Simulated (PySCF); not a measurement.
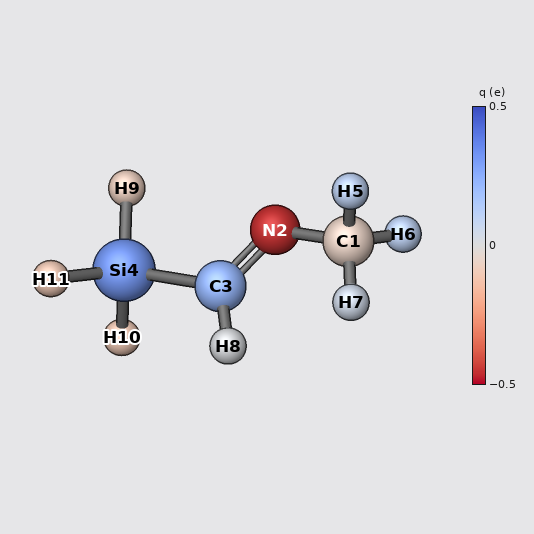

Atoms are coloured by their ESP-fitted charges. The geometry was computed by an optimisation with GFN2-xTB. No frequency run is at hand to confirm it as a minimum. Properties computed with PBE0/pcSseg-1, gas phase (PySCF 2.14.0).

Which atom carries the highest charge (most positive or least negative)?

Si4 (0.30 e).

And the lowest?

N2 (−0.45 e).

Give the ESP-fitted charges atom by atom.

```
atom  value (e)
  C1      −0.06
  N2      −0.45
  C3       0.21
 Si4       0.30
  H5       0.10
  H6       0.10
  H7       0.04
  H8       0.01
  H9      −0.07
 H10      −0.09
 H11      −0.09
```

The geometry is semi-empirical. Around Si such bond lengths and angles can be off by a tenth of an ångström or more and by several degrees, and values that hang on the shape move with them.

The PBE0/pcSseg-1 NMR shielding run behind this (11 atoms in its input) took 7.4 s (wall time) on one thread (processor not recorded).
